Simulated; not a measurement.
# CsCaF3: a trial structure relaxed, part 3 of 3

Where does CsCaF3 go from the start given, CeBPt3 type (P4mm, No. 99)?

DFT PBE, scalar-relativistic, plane waves, PAW.

## (8) Random kick, then relaxation

Atoms are moved at random (σ = 0.1 Å a coordinate) and the cell is strained at random by about 1.5 %.

Input file input.yaml:

```yaml
crystal:
  lattice:
    - [4.5762750636, -0.0259353675, -0.026234435]
    - [-0.0259353675, 4.5827468647, -0.0462482407]
    - [-0.026234435, -0.0462482407, 4.6097985952]
  atoms:
    - { symbol: Cs, position: [-0.0097526769, 0.0230260965, 0.0001281688] }
    - { symbol: Ca, position: [0.5062067289, 0.4789634314, 0.503633027] }
    - { symbol: F, position: [0.4899718103, 0.513663707, 0.0042638361] }
    - { symbol: F, position: [-0.0190782189, 0.4777310939, 0.4808583511] }
    - { symbol: F, position: [0.5326523567, 0.0066156713, 0.511116617] }
basis:
  ecutwfc: 420
kpoints:
  mp_grid: { grid: [4, 4, 4] }
hamiltonian:
  xc: pbe
scf:
  occupations: { method: gaussian, width: 0.1 }
output:
  forces: true
  stress: true
  eigenvalues: true
relax:
  adjacent_minimum: "off"
  f_tol: 0.015
  max_steps: 120
  cell: { stress_tol: 0.15 }
```

The run is started by

```sh
$ dft run input.yaml --threads 1 --pin off --max-ram 2560MiB --backend cpu --events-out ev --progress --plain --runs-dir out
```

The program printed:

```text
Warning: RAYON_NUM_THREADS=1 ignored (pool sized by the plan → 1); use --threads N
Engine: dft, aarch64-unknown-linux-gnu
Pseudopotentials: kind: paw
Pseudopotential: Cs, paw, valence charge 9, recommended cutoff 420 eV (normal), Cs.paw
Pseudopotential: Ca, paw, valence charge 10, recommended cutoff 420 eV (normal), Ca.paw
Pseudopotential: F, paw, valence charge 7, recommended cutoff 420 eV (normal), F.paw
Functional definition: PBE
  parameter kappa = 0.804
  parameter beta = 0.06672455060314922
  exchange = pbe_x(kappa = kappa, mu = beta*pi^2/3)
  correlation = pbe_c(beta = beta)
Crystal: 5 atoms, lattice volume = 96.660 Å³
Basis set: ecut = 420 eV, 1897 PW (Γ), exchange–correlation on 64×64×64 points (8 copies of the dense FFT grid, shifted against one another)
Bands: 25, of which v1, the nominal top of the filled ones, is band 20 counted from 1 (19 counted from 0)
Symmetry: 1 space group operations
Space group: P1 (ITA 1), of the structure as read, at distance tolerance 4.6e-5 Å
k-points: 36 of 64 (time reversal used)
Non-local potential: Cs, projectors of the file, l = 0: 3, l = 1: 2, l = 2: 2, l = 3: 2
Non-local potential: Ca, projectors of the file, l = 0: 3, l = 1: 2, l = 2: 2
Non-local potential: F, projectors of the file, l = 0: 2, l = 1: 2, l = 2: 1
PAW form: soft (Blöchl's): semilocal exchange-correlation on the pseudo side does not see the compensation charge
PAW one-centre angular grid: Cs, 194 points (default); XC on 64 Gauss nodes
PAW one-centre angular grid: Ca, 110 points (default); XC on 64 Gauss nodes
PAW one-centre angular grid: F, 110 points (default); XC on 64 Gauss nodes
Initial density: superposition of atomic densities (neutral atoms: chi_scale 0, normalization atom), corrected by the library's trained network
Initial wavefunctions: pseudopotential atomic-orbital guess
Functional: x = pbe(κ = 0.804, μ = 0.2195149727645171), c = pbe(β = 0.06672455060314922)
SCF iter   1: F=—  HF=-9921.558126 eV  |F-HF|=—  |Δ(HF+E_count)|=         —  Δρ=4.28e-4  dr2=7.72e-5  ethr=1.77e-3  ⟨swp⟩=8.3  Hψ=4864  notcnv=0
preconditioner: auto → Resta (q_TF=auto, 2.355 Å⁻¹)  ε∞=3.0  [insulator: Δε(μ)=6.854 eV  Ē_g=16.594 eV  σ=0.100 eV  W_gap=1.00  n_scr=18 (ndim 8)  ℏωp=23.3 eV  f_vac=0.042  D(μ)=0.00/eV (n_scr^D=0)  ε∞_Penn≈3.0]
SCF iter   2: F=—  HF=-9921.558863 eV  |F-HF|=—  |Δ(HF+E_count)|=   7.37e-4  Δρ=2.53e-4  dr2=2.86e-5  ethr=1.93e-7  ⟨swp⟩=3.3  Hψ=2517  notcnv=0
SCF iter   3: F=—  HF=-9921.558976 eV  |F-HF|=—  |Δ(HF+E_count)|=   1.13e-4  Δρ=1.08e-4  dr2=7.51e-6  ethr=7.15e-8  ⟨swp⟩=2.0  Hψ=1540  notcnv=0
SCF iter   4: F=—  HF=-9921.559000 eV  |F-HF|=—  |Δ(HF+E_count)|=   2.47e-5  Δρ=2.90e-5  dr2=9.25e-7  ethr=1.88e-8  ⟨swp⟩=2.0  Hψ=1280  notcnv=0
iter 5 did not close the SCF: its close was put off for the readings that it lacked (scf_convergence_deferred on its scf_iter line)
SCF iter   5: F=-9921.559001 eV  HF=-9921.559001 eV  |F-HF|=1.34e-7  |Δ(HF+E_count)|=   5.31e-7  Δρ=8.15e-6  dr2=4.48e-8  ethr=2.31e-9  ⟨swp⟩=2.0  Hψ=1292  notcnv=0
SCF iter   6: F=-9921.559001 eV  HF=-9921.559001 eV  |F-HF|=1.94e-8  |Δ(HF+E_count)|=   1.51e-7  Δρ=6.63e-6  dr2=2.56e-8  ethr=1.12e-10  ⟨swp⟩=6.6  Hψ=4181  notcnv=0
SCF 1 converged in 6 iterations: F = -9921.559001 eV  dr2 = 2.56e-8
relax step   1: F+E_penalty+E_count = -9921.55900101 eV  Δ(F+E_penalty+E_count) = +0.000e0 eV  max|allowed force component| = 8.116e-1 eV/Å  Δτ_max = 0.0000 Å  P = +0.496 GPa  Ω = 96.660 Å³  (6 SCF iters, dr2 threshold 1.00e-7 eV, accepted)
Crystal: 5 atoms, lattice volume = 96.342 Å³
Basis set: ecut = 420 eV, 1875 PW (Γ), exchange–correlation on 64×64×64 points (8 copies of the dense FFT grid, shifted against one another)
Initial density: handed on by an earlier stage of this run
Initial wavefunctions: those handed on with the density
iter 1 solved again at ethr=8.23e-4 eV; its pass at ethr=3.10e-3 eV (dr2=3.29e-1 eV) is discarded
SCF iter   1: F=—  HF=-9921.784272 eV  |F-HF|=—  |Δ(HF+E_count)|=         —  Δρ=1.86e-2  dr2=3.46e-1  ethr=8.23e-4  ⟨swp⟩=1.0  Hψ=5523  notcnv=0
preconditioner: auto → Resta (q_TF=auto, 2.356 Å⁻¹)  ε∞=3.0  [insulator: Δε(μ)=6.808 eV  Ē_g=16.572 eV  σ=0.100 eV  W_gap=1.00  n_scr=18 (ndim 8)  ℏωp=23.3 eV  f_vac=0.034  D(μ)=0.00/eV (n_scr^D=0)  ε∞_Penn≈3.0]
SCF iter   2: F=—  HF=-9921.676752 eV  |F-HF|=—  |Δ(HF+E_count)|=   1.08e-1  Δρ=7.84e-3  dr2=6.08e-2  ethr=8.23e-4  ⟨swp⟩=2.2  Hψ=1592  notcnv=0
SCF iter   3: F=—  HF=-9921.657739 eV  |F-HF|=—  |Δ(HF+E_count)|=   1.90e-2  Δρ=3.11e-3  dr2=6.03e-3  ethr=1.52e-4  ⟨swp⟩=2.0  Hψ=1570  notcnv=0
SCF iter   4: F=—  HF=-9921.656389 eV  |F-HF|=—  |Δ(HF+E_count)|=   1.35e-3  Δρ=8.92e-4  dr2=5.82e-4  ethr=1.51e-5  ⟨swp⟩=2.0  Hψ=1561  notcnv=0
SCF iter   5: F=—  HF=-9921.656374 eV  |F-HF|=—  |Δ(HF+E_count)|=   1.51e-5  Δρ=2.03e-4  dr2=4.25e-5  ethr=1.46e-6  ⟨swp⟩=2.2  Hψ=1492  notcnv=0
SCF iter   6: F=—  HF=-9921.655805 eV  |F-HF|=—  |Δ(HF+E_count)|=   5.69e-4  Δρ=5.99e-5  dr2=2.29e-6  ethr=1.06e-7  ⟨swp⟩=2.0  Hψ=1577  notcnv=0
SCF iter   7: F=—  HF=-9921.655808 eV  |F-HF|=—  |Δ(HF+E_count)|=   3.15e-6  Δρ=5.53e-5  dr2=1.72e-6  ethr=1.25e-9  ⟨swp⟩=8.7  Hψ=4470  notcnv=0
SCF iter   8: F=-9921.655808 eV  HF=-9921.655808 eV  |F-HF|=2.96e-8  |Δ(HF+E_count)|=   3.69e-7  Δρ=5.94e-6  dr2=2.12e-8  ethr=1.25e-9  ⟨swp⟩=2.7  Hψ=3502  notcnv=0
SCF 2 converged in 8 iterations: F = -9921.655808 eV  dr2 = 2.12e-8
relax step   2: F+E_penalty+E_count = -9921.65580782 eV  Δ(F+E_penalty+E_count) = -9.681e-2 eV  max|allowed force component| = 4.600e-1 eV/Å  Δτ_max = 0.1950 Å  P = +0.122 GPa  Ω = 96.342 Å³  energy of the carried Pulay correction = +7.154e-4 eV  (8 SCF iters, dr2 threshold 5.00e-7 eV, accepted)
Crystal: 5 atoms, lattice volume = 96.049 Å³
Basis set: ecut = 420 eV, 1863 PW (Γ), exchange–correlation on 64×64×64 points (8 copies of the dense FFT grid, shifted against one another)
iter 1 solved again at ethr=1.62e-4 eV; its pass at ethr=3.10e-3 eV (dr2=6.48e-2 eV) is discarded
SCF iter   1: F=—  HF=-9921.720094 eV  |F-HF|=—  |Δ(HF+E_count)|=         —  Δρ=9.40e-3  dr2=6.67e-2  ethr=1.62e-4  ⟨swp⟩=1.2  Hψ=4857  notcnv=0
preconditioner: auto → Resta (q_TF=auto, 2.358 Å⁻¹)  ε∞=3.0  [insulator: Δε(μ)=6.901 eV  Ē_g=16.622 eV  σ=0.100 eV  W_gap=1.00  n_scr=18 (ndim 8)  ℏωp=23.4 eV  f_vac=0.034  D(μ)=0.00/eV (n_scr^D=0)  ε∞_Penn≈3.0]
SCF iter   2: F=—  HF=-9921.700622 eV  |F-HF|=—  |Δ(HF+E_count)|=   1.95e-2  Δρ=4.23e-3  dr2=1.25e-2  ethr=1.62e-4  ⟨swp⟩=2.8  Hψ=1408  notcnv=0
SCF iter   3: F=—  HF=-9921.697273 eV  |F-HF|=—  |Δ(HF+E_count)|=   3.35e-3  Δρ=1.16e-3  dr2=7.44e-4  ethr=3.13e-5  ⟨swp⟩=2.0  Hψ=1402  notcnv=0
SCF iter   4: F=—  HF=-9921.697174 eV  |F-HF|=—  |Δ(HF+E_count)|=   9.96e-5  Δρ=4.45e-4  dr2=1.28e-4  ethr=1.86e-6  ⟨swp⟩=2.0  Hψ=1562  notcnv=0
SCF iter   5: F=—  HF=-9921.695958 eV  |F-HF|=—  |Δ(HF+E_count)|=   1.22e-3  Δρ=9.41e-5  dr2=9.12e-6  ethr=3.21e-7  ⟨swp⟩=2.0  Hψ=1508  notcnv=0
SCF iter   6: F=-9921.695963 eV  HF=-9921.695963 eV  |F-HF|=5.45e-7  |Δ(HF+E_count)|=   5.35e-6  Δρ=2.30e-5  dr2=4.62e-7  ethr=1.25e-9  ⟨swp⟩=6.0  Hψ=4978  notcnv=0
SCF 3 converged in 6 iterations: F = -9921.695963 eV  dr2 = 4.62e-7
relax step   3: F+E_penalty+E_count = -9921.69596343 eV  Δ(F+E_penalty+E_count) = -4.016e-2 eV  max|allowed force component| = 9.100e-3 eV/Å  Δτ_max = 0.0880 Å  P = +0.047 GPa  Ω = 96.049 Å³  energy of the carried Pulay correction = +1.377e-3 eV  (6 SCF iters, dr2 threshold 5.00e-7 eV, accepted)
Crystal: 5 atoms, lattice volume = 96.178 Å³
iter 1 solved again at ethr=6.90e-7 eV; its pass at ethr=3.10e-3 eV (dr2=2.76e-4 eV) is discarded
SCF iter   1: F=—  HF=-9921.697295 eV  |F-HF|=—  |Δ(HF+E_count)|=         —  Δρ=7.80e-4  dr2=3.00e-4  ethr=6.90e-7  ⟨swp⟩=3.1  Hψ=5406  notcnv=0
preconditioner: auto → Resta (q_TF=auto, 2.357 Å⁻¹)  ε∞=3.0  [insulator: Δε(μ)=6.921 eV  Ē_g=16.631 eV  σ=0.100 eV  W_gap=1.00  n_scr=18 (ndim 8)  ℏωp=23.3 eV  f_vac=0.035  D(μ)=0.00/eV (n_scr^D=0)  ε∞_Penn≈3.0]
SCF iter   2: F=—  HF=-9921.697214 eV  |F-HF|=—  |Δ(HF+E_count)|=   8.18e-5  Δρ=3.63e-4  dr2=6.47e-5  ethr=6.90e-7  ⟨swp⟩=2.5  Hψ=1421  notcnv=0
SCF iter   3: F=—  HF=-9921.695992 eV  |F-HF|=—  |Δ(HF+E_count)|=   1.22e-3  Δρ=1.05e-4  dr2=6.52e-6  ethr=1.62e-7  ⟨swp⟩=2.0  Hψ=1585  notcnv=0
SCF iter   4: F=—  HF=-9921.695992 eV  |F-HF|=—  |Δ(HF+E_count)|=   6.87e-7  Δρ=3.51e-5  dr2=1.01e-6  ethr=1.63e-8  ⟨swp⟩=2.0  Hψ=1540  notcnv=0
SCF iter   5: F=—  HF=-9921.695992 eV  |F-HF|=—  |Δ(HF+E_count)|=   1.90e-7  Δρ=7.70e-6  dr2=8.37e-8  ethr=2.52e-9  ⟨swp⟩=2.2  Hψ=1331  notcnv=0
SCF iter   6: F=-9921.695992 eV  HF=-9921.695992 eV  |F-HF|=4.94e-9  |Δ(HF+E_count)|=   3.08e-8  Δρ=2.31e-6  dr2=5.78e-9  ethr=1.65e-10  ⟨swp⟩=5.2  Hψ=3220  notcnv=0
SCF 4 converged in 6 iterations: F = -9921.695992 eV  dr2 = 5.78e-9
relax step   4: F+E_penalty+E_count = -9921.69599187 eV  Δ(F+E_penalty+E_count) = -2.844e-5 eV  max|allowed force component| = 7.099e-4 eV/Å  Δτ_max = 0.0075 Å  P = -0.023 GPa  Ω = 96.178 Å³  energy of the carried Pulay correction = +1.086e-3 eV  (6 SCF iters, dr2 threshold 6.60e-8 eV, accepted)
Initial wavefunctions: pseudopotential atomic-orbital guess (no wavefunctions were taken with the density)
iter 1 solved again at ethr=7.08e-8 eV; its pass at ethr=3.10e-3 eV (dr2=2.83e-5 eV) is discarded
SCF iter   1: F=—  HF=-9921.696663 eV  |F-HF|=—  |Δ(HF+E_count)|=         —  Δρ=1.03e-4  dr2=1.30e-6  ethr=7.08e-8  ⟨swp⟩=4.0  Hψ=7784  notcnv=0
preconditioner: auto → Resta (q_TF=auto, 2.357 Å⁻¹)  ε∞=3.0  [insulator: Δε(μ)=6.919 eV  Ē_g=16.629 eV  σ=0.100 eV  W_gap=1.00  n_scr=18 (ndim 8)  ℏωp=23.3 eV  f_vac=0.034  D(μ)=0.00/eV (n_scr^D=0)  ε∞_Penn≈3.0]
SCF iter   2: F=—  HF=-9921.695461 eV  |F-HF|=—  |Δ(HF+E_count)|=   1.20e-3  Δρ=5.21e-5  dr2=3.19e-7  ethr=3.26e-9  ⟨swp⟩=2.0  Hψ=1620  notcnv=0
SCF iter   3: F=—  HF=-9921.695463 eV  |F-HF|=—  |Δ(HF+E_count)|=   2.65e-6  Δρ=8.20e-6  dr2=1.43e-8  ethr=7.98e-10  ⟨swp⟩=2.0  Hψ=1584  notcnv=0
SCF iter   4: F=—  HF=-9921.695463 eV  |F-HF|=—  |Δ(HF+E_count)|=   4.85e-8  Δρ=2.47e-6  dr2=2.53e-9  ethr=3.59e-11  ⟨swp⟩=2.0  Hψ=1584  notcnv=0
SCF iter   5: F=—  HF=-9921.695463 eV  |F-HF|=—  |Δ(HF+E_count)|=   1.21e-9  Δρ=1.26e-6  dr2=5.13e-10  ethr=1.12e-12  ⟨swp⟩=4.3  Hψ=3107  notcnv=0
SCF iter   6: F=-9921.695463 eV  HF=-9921.695463 eV  |F-HF|=6.55e-11  |Δ(HF+E_count)|=   1.03e-9  Δρ=2.63e-7  dr2=3.64e-11  ethr=1.12e-12  ⟨swp⟩=4.0  Hψ=2928  notcnv=0
SCF 5 converged in 6 iterations: F = -9921.695463 eV  dr2 = 3.64e-11
relax step   5: F+E_penalty+E_count = -9921.69546338 eV  Δ(F+E_penalty+E_count) = +5.285e-4 eV  max|allowed force component| = 7.200e-4 eV/Å  Δτ_max = 0.0000 Å  P = -0.040 GPa  Ω = 96.178 Å³  stress off target by 1.04e-1 GPa  SCF on the basis re-selected at this cell (its energy is not comparable with the rows above)  (6 SCF iters)
basis re-selected at this cell: Δ(F+E_penalty+E_count) = +5.285e-4 eV, ΔP = -0.017 GPa vs the last step (what re-selecting the basis moved, of the pressure what is left beyond the Pulay correction that the steps carried, after the strain that the cell walked since its last selection, with what the two solves' SCF thresholds leave and, on support functions, any second-order correction that the steps lacked; it is no measure of the basis error at this ecutwfc). This SCF's stress stands 1.04e-1 GPa from its target on what of the cell is left free (relax.cell.stress_tol is 1.50e-1 GPa) and its largest allowed force component is 7.20e-4 eV/Å (relax.f_tol is 1.50e-2 eV/Å): within both
SCF converged after 6 iterations
Free energy (F): -9921.695463 eV
Harris-Foulkes:  -9921.695463 eV  (|F-HF|=6.55e-11)
Internal energy: -9921.695463 eV  (E = F + TS)
E sigma→0 (E₀):  -9921.695463 eV
Fermi energy:    5.807687 eV
--- Per-component energies (eV) ---
  E_band       = -265.790425
  E_kinetic    = 1042.619911
  E_local      = -2928.722669  (includes V_loc(G=0)·N_el)
  E_nonlocal   = 313.458444
  E_hartree    = 1099.306415
  E_xc         = -554.340515
  E_vxc        = -608.769001  (∫ρ·V_xc dr)
  E_paw        = -6526.294123  (= ΣΔE_a)
  E_vpaw       = -282.996035  (= ΣTr[D̂ρ^β])
  E_aug_tail   = 0.006185  (compensation charges beyond the density's cutoff)
  E_ewald      = -2367.729111
  E_smearing   = -0.000000  (= −TS)
  E_closure    = 0.000000  (closes the sum)
  Σ components = -9921.695463   (vs F -9921.695463, Δ=0.00e0)
--- Forces (eV/Å), atoms counted from 1 ---
  atom   1  Cs    -0.00014758     0.00053007    -0.00007004
  atom   2  Ca     0.00031093     0.00008672     0.00026437
  atom   3  F      0.00049357    -0.00046844    -0.00013956
  atom   4  F      0.00006319     0.00000516     0.00034497
  atom   5  F     -0.00072001    -0.00015336    -0.00039959
  max |Σ_I F_I| component: 1.50e-7 eV/Å
--- Stress (GPa, compression-positive) ---
       -0.024638       0.030695       0.029965
        0.030695      -0.026994       0.050543
        0.029965       0.050543      -0.069329
  P = ⅓ Tr σ = -0.0403 GPa (-0.403 kbar)
--- Band table (eV; the first three rows and the last of 36) ---
  k-point 0: bands = ["-33.5657", "-16.8350", "-16.6544", "-16.6520", "-15.0337", "-14.6619", "-14.6605", "-14.6599", "-2.0030", "-1.9988", "-1.9980", "1.6837", "1.6847", "1.6892", "1.9900", "1.9932", "1.9939", "2.2905", "2.2922", "2.2973", "9.2663", "10.4485", "10.4501", "10.7699", "10.7812"]
  k-point 1: bands = ["-33.5642", "-16.9595", "-16.7387", "-16.6533", "-15.0580", "-14.6597", "-14.6588", "-14.3274", "-2.0412", "-1.9487", "-1.9461", "1.3644", "1.6362", "1.6381", "1.9232", "1.9436", "1.9460", "1.9556", "2.2064", "2.2101", "10.0558", "10.8558", "10.9556", "11.1766", "11.1822"]
  k-point 2: bands = ["-33.5626", "-17.1298", "-16.7329", "-16.6523", "-15.0816", "-14.6580", "-14.6572", "-14.0387", "-2.0809", "-1.8940", "-1.8910", "1.0169", "1.5486", "1.5502", "1.7015", "1.8577", "1.9674", "1.9700", "2.0897", "2.0941", "10.9121", "11.1771", "11.3831", "11.7225", "11.7226"]
  k-point 35: bands = ["-33.5564", "-17.1102", "-17.1090", "-17.1032", "-15.0677", "-14.0364", "-14.0320", "-14.0310", "-2.4056", "-2.4042", "-2.4030", "0.6826", "1.1545", "1.1581", "1.8288", "1.8323", "1.8368", "2.3465", "2.3470", "2.3482", "11.1683", "11.1719", "11.1733", "12.1941", "12.1956"]
--- Relaxed structure (4 steps of the walk, 4 accepted, 1 SCFs on fresh bases) ---
  F+E_penalty+E_count = -9921.69546338 eV   max|allowed force component| = 7.200e-4 eV/Å   (the final SCF, on the basis selected at the relaxed cell)
  cell:  # Å, volume = 96.1776 Å³
    - [4.580587878992022, -0.003058678919663412, -0.0029881463419550967]
    - [-0.003060810631786018, 4.58075095744252, -0.005046274114430413]
    - [-0.002989835238575652, -0.005045622020379573, 4.583707668127726]
  atoms:
    - { symbol: Cs, position: [1.1279983737383918e-5, -7.65094659953182e-5, 5.7473892852452595e-6] }
    - { symbol: Ca, position: [0.4999857449644285, 0.499996582223765, 0.49999176788304506] }
    - { symbol: F, position: [0.49988394496770183, 0.5000827470651145, 5.125025838853547e-7] }
    - { symbol: F, position: [-9.718981486422278e-6, 0.49998780596791703, 0.4999251575639065] }
    - { symbol: F, position: [0.5001287491656188, 9.374309199075884e-6, 0.5000768146611796] }
```

Run time: 49 s. Hardware: 1 thread of Arm Neoverse V1, shared host; peak memory 0.37 GiB.

The steps of the relaxation:

| step | energy from step 1 (eV/cell) | largest force component (eV/Å) | pressure (GPa) | volume (Å³) |
| --- | --- | --- | --- | --- |
| 1 | 0.0000 | 0.8116 | 0.50 | 96.66 |
| 2 | -0.0968 | 0.4600 | 0.12 | 96.34 |
| 3 | -0.1370 | 0.0091 | 0.05 | 96.05 |
| 4 | -0.1370 | 0.0007 | -0.02 | 96.18 |
| 5 | -0.1365 | 0.0007 | -0.04 | 96.18 |

Step 1 is the start. Step 5 repeats the geometry before it on a plane-wave basis chosen anew for that cell, so its energy need not be comparable with the rows above.

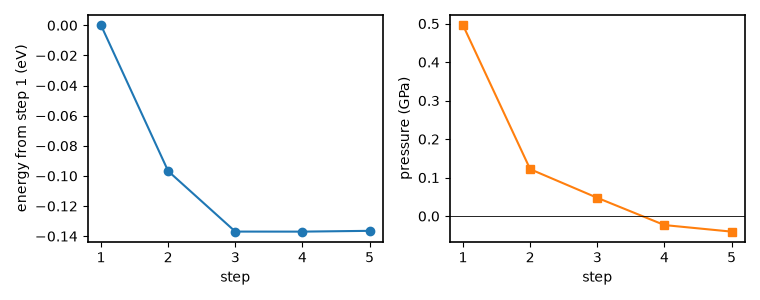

Energy and pressure along the relaxation.

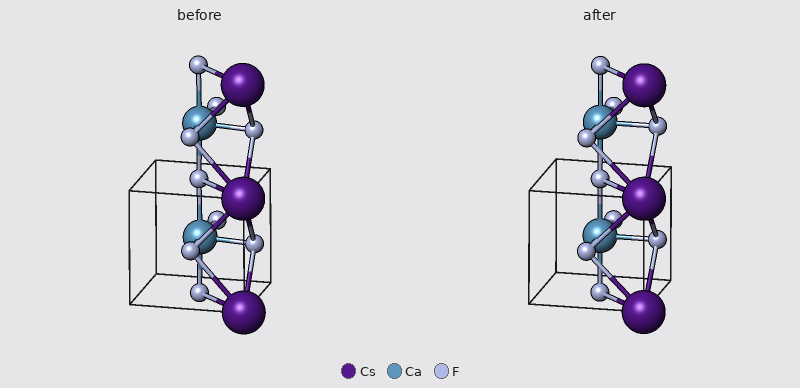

Before and after, at one scale.

|  | before | after | change |
| --- | --- | --- | --- |
| a (Å) | 4.576 | 4.581 | +0.1 % |
| b (Å) | 4.583 | 4.581 | -0.1 % |
| c (Å) | 4.610 | 4.584 | -0.6 % |
| α (°) | 91.15 | 90.13 | -1.1 % |
| β (°) | 90.65 | 90.07 | -0.6 % |
| γ (°) | 90.65 | 90.08 | -0.6 % |
| volume (Å³/atom) | 19.33 | 19.24 | -0.5 % |
| shortest distance (Å) | 2.170 | 2.290 | +5.5 % |
| space group (0.01 Å) | P1 | R-3m | changed |

Against the unmoved cell on the same mesh the energy changed by +0.1 meV/atom and the volume by +0.1 %; the space group found is Pm-3m at a tolerance of 0.1 Å. The structure came back, so it is at least locally stable in this cell.

## (9) Results

The summary covers parts 1 to 3. Changes of volume or cell count from the first structure of part 1.

Formation energies count from the elements, computed with the same settings in runs not shown here.

```
                          quantity                                                                      value
                              cell  a = 4.580 Å, b = 4.580 Å, c = 4.580 Å, α = 90.00°, β = 90.00°, γ = 90.00°
                       space group                                                            Pm-3m (No. 221)
                            volume                                                              19.21 Å³/atom
                   gap on the mesh                                                                    6.93 eV
formation energy from the elements                                                             -3.458 eV/atom
```

What this shows: The structure ended in another space group than at the start: P4mm to Pm-3m. With -3.46 eV/atom it lies under the elements, which doesn't yet make it stable against other compounds of them.
